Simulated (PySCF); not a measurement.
# C$_{3}$H$_{11}$OPSi$_{2}$: what the fields show

The calculation's input:

```
{"job": {"kind": "uv", "xc": "CAM-B3LYP", "basis": "def2-SVPD", "nstates": 8, "ntriplets": 3}, "charge": 0, "multiplicity": 1}
C     -0.251972     1.638562    -1.094269
C     -0.242878     0.239317    -0.475601
Si     1.271930     0.040076     0.685154
P      3.069810     0.344500    -0.625716
Si    -1.895097    -0.164814     0.358527
C     -1.865641    -2.022651     0.833492
O     -0.886282    -2.720626     0.758263
H     -1.033718     1.729599    -1.846795
H      0.704216     1.855871    -1.571584
H     -0.430149     2.395864    -0.333429
H     -0.106619    -0.482820    -1.289646
H      1.271464     1.137530     1.665223
H      1.267023    -1.236687     1.397241
H      3.108296    -0.958708    -1.090224
H      3.991093     0.078682     0.369746
H     -3.041860     0.012625    -0.541725
H     -2.122180     0.590774     1.593610
H     -2.816195    -2.470775     1.196077
```

Run with:

```sh
OMP_NUM_THREADS=1 python probes_run.py task.json out
```

Geometry: GFN2-xTB.

The calculation used CAM-B3LYP/def2-SVPD, SCF density, gas phase (PySCF).

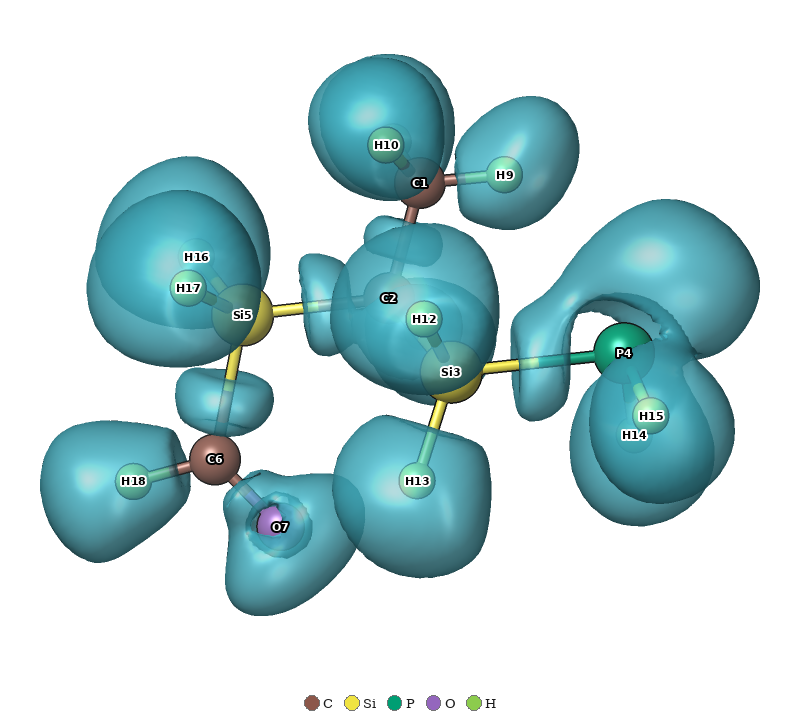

Figure 1. Isosurface of the ELF at 0.75 (cyan), seen at a tilt. Only the valence region is drawn (cores and ρ < 0.01 e/Å³ removed).

Identify the bonds, lone pairs and shells in this picture.

The surface consists of one region between bonded C–C atoms (shared pairs), one region between bonded C–Si atoms (shared pairs), nine regions around hydrogen nuclei, one region on C in which the atom's valence shell and bonds are merged, one region on O in which the atom's valence shell and bonds are merged and one joined region spread over several atoms (H, P), in which their bonds and any lone pairs are merged. Along the contacts the grid gives the following. C–O (1.20 Å): the ELF peaks at about 0.85 between the atoms: a short, multiple covalent bond. C–C (1.53 Å): the ELF peaks at about 0.95 between the atoms, as expected for a covalent bond.

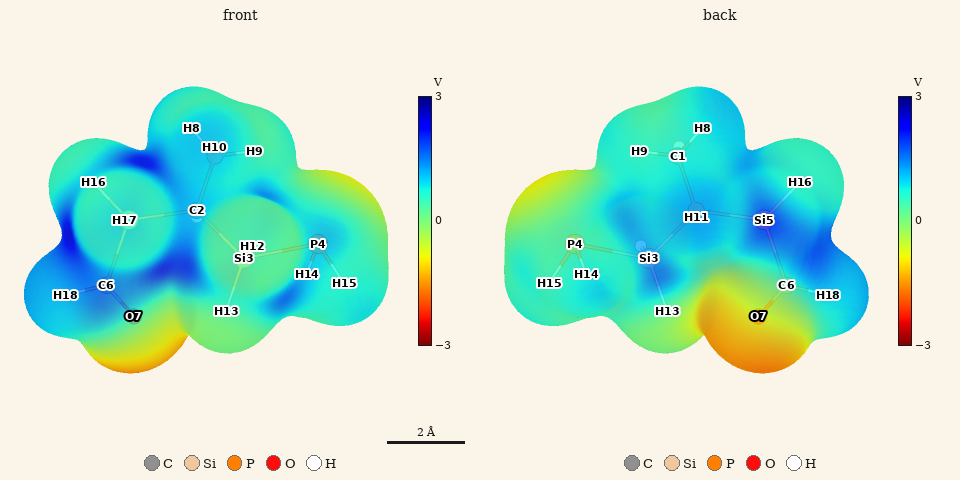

Figure 2. The electrostatic potential painted on the density surface at 0.004 e/bohr³, seen from the front and from behind; red is negative and blue positive.

Which sites attract a positive test charge, and which a negative one?

A positive charge is drawn to the negative regions and a negative charge to the positive ones. The most negative region (about −1.6 V, or −37 kcal/mol for a unit charge) lies over O7, the most positive (about +2.3 V, or +53 kcal/mol for a unit charge) over Si5. O7 is a likely acceptor of a hydrogen bond.

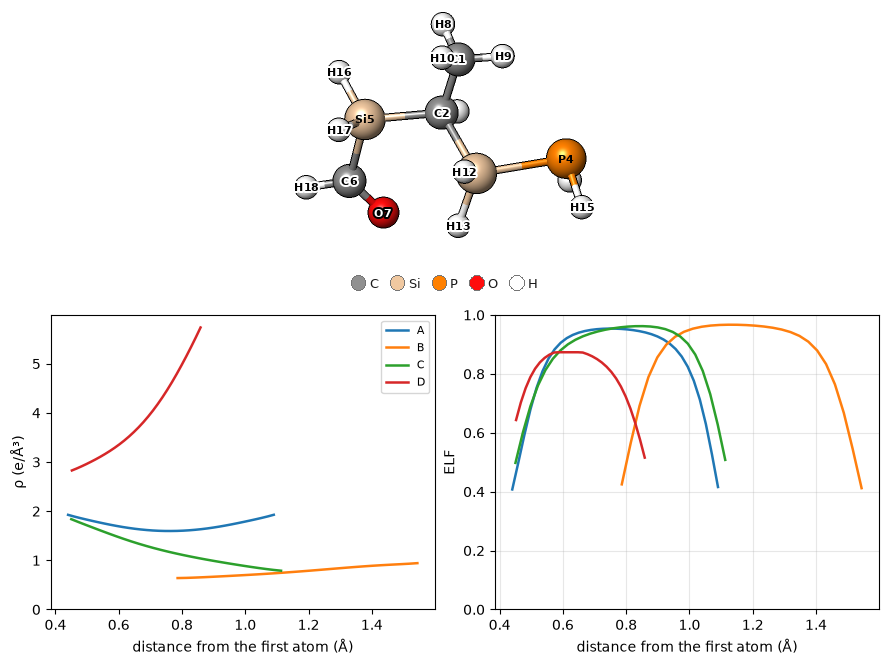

Figure 3. Electron density and electron localisation function along straight lines between neighbouring atoms. The curves leave out the atomic cores. The structure is drawn too.

Which curve belongs to which contact (C–C, C–O, C–Si and Si–P)? The first atom named is at distance zero.

Curve A: C–C (1.53 Å): ρ is about 1.6 e/Å³ halfway; the ELF peaks at about 0.95 between the atoms, as expected for a shared electron pair. Curve B: Si–P (2.25 Å): ρ is about 0.75 e/Å³ halfway; the ELF peaks at about 0.95 between the atoms, as expected for localised, covalent bonding. Curve C: C–Si (1.89 Å): the density is about 0.94 e/Å³ at the midpoint; the ELF peaks at about 0.95 between the atoms, as expected for a shared electron pair. Curve D: C–O (1.20 Å): the density is about 3.4 e/Å³ at the midpoint; the ELF peaks at about 0.85 between the atoms (a multiple bond).

The TDDFT CAM-B3LYP/def2-SVPD run behind this (18 atoms in its input) took 2.8 min on one thread of Intel Xeon at 2.5 GHz, with a peak memory of 1.1 GiB. The host was shared, so the time is rough.
